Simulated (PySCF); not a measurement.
```xyz
17

F    -0.8455    2.0328   -0.2065
C    -0.7327    0.7340   -0.6611
C    -1.9892   -0.0701   -0.2836
O    -1.5395   -1.3324    0.1473
C    -0.3152   -1.1226    0.8206
C     0.3861   -0.0184    0.0424
C     1.5997    0.6876    0.5625
C     1.7155   -0.2262   -0.6190
H    -0.5795    0.8110   -1.7428
H    -2.6782   -0.2235   -1.1133
H    -2.5050    0.4625    0.5291
H    -0.5009   -0.8026    1.8584
H     0.2284   -2.0676    0.8249
H     2.0023    0.3607    1.5092
H     1.6684    1.7522    0.3998
H     1.8747    0.2143   -1.5920
H     2.2036   -1.1797   -0.4857
```

Geometry: GFN2-xTB.

Computed with PySCF 2.14.0, CAM-B3LYP/def2-SVPD, SCF density, gas phase.

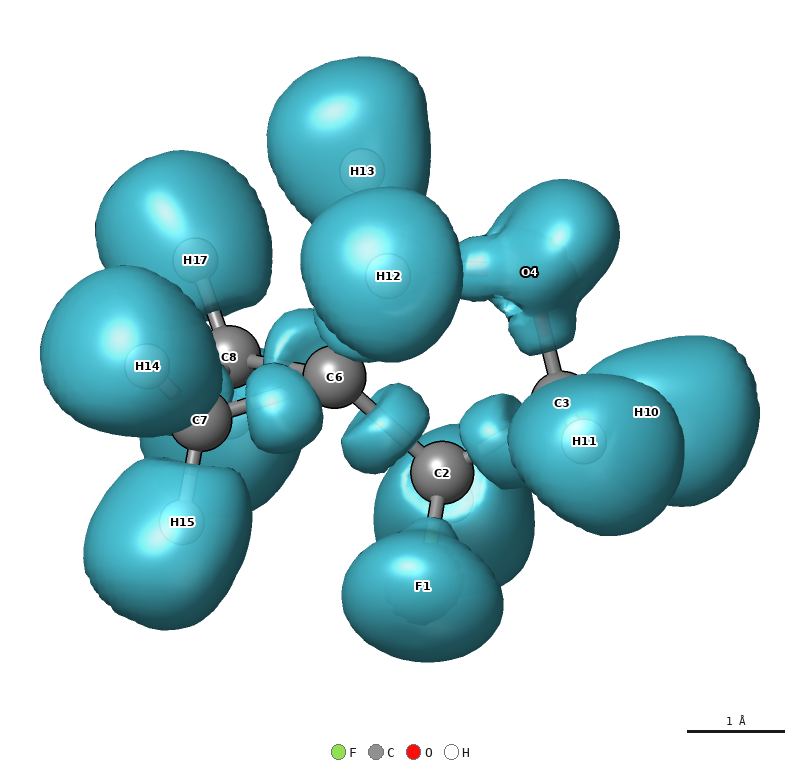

C6H9FO. Isosurface of the electron localisation function at 0.75 (cyan), seen at a tilt. Core shells and regions of very low density are left out.

### What do the ELF domains correspond to?

The surface consists of six regions between bonded C–C atoms (shared pairs), nine regions around hydrogen nuclei, one region on F in which the atom's valence shell and bonds are merged and one region on O in which the atom's valence shell and bonds are merged. Along the contacts the grid gives the following. C–F (1.38 Å): the ELF peaks at about 0.85 between the atoms, as expected for a polar covalent bond. C–O (1.41 Å): the ELF peaks at about 0.90 between the atoms, as expected for a polar covalent bond.

Cost: the TDDFT CAM-B3LYP/def2-SVPD run behind this (17 atoms in its input) took 2.1 min of wall time on one thread of Arm Neoverse N1, with a peak memory of 1 GiB. The host was shared, so the time is rough.
